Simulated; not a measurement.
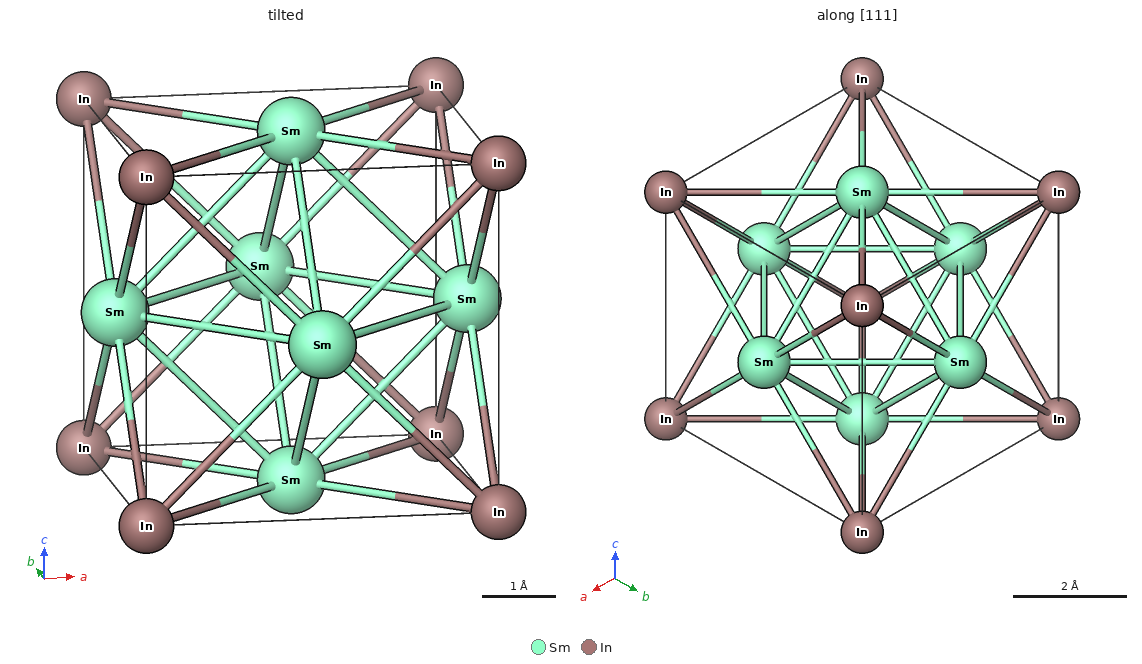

The image is a ball-and-stick drawing of a crystal, viewed slightly off an axis and along [111]. The lines enclose the conventional unit cell; boundary atoms appear with their images. Cell: a = 4.942 Å, b = 4.942 Å, c = 4.942 Å, α = 90.00°, β = 90.00°, γ = 90.00°.

What structure is drawn here?

- Composition: Sm₃In.
- Space group: Pm-3m (No. 221). Lattice: primitive cubic.
- Type of structure: Cu₃Au (L1₂) type.
- Counting shared atoms by their share gives 3 Sm, 1 In, or 4 atoms.
- Sm is coordinated by eight Sm and four In in a cuboctahedral arrangement (about 3.5 Å to Sm, 3.5 Å to In). Each In atom has twelve Sm in a cuboctahedral arrangement at about 3.5 Å around it.
- The bonds build a three-dimensional framework.

Source of the structure: a structure type known for this compound. The cell was then strained or its atoms displaced on purpose. It was run through an electronic-structure code as a DFT input.

Time and hardware: the PBEsol single point behind this (4 atoms in its input) took 18 s of wall time on 4 threads (processor not recorded). The program was a development build.
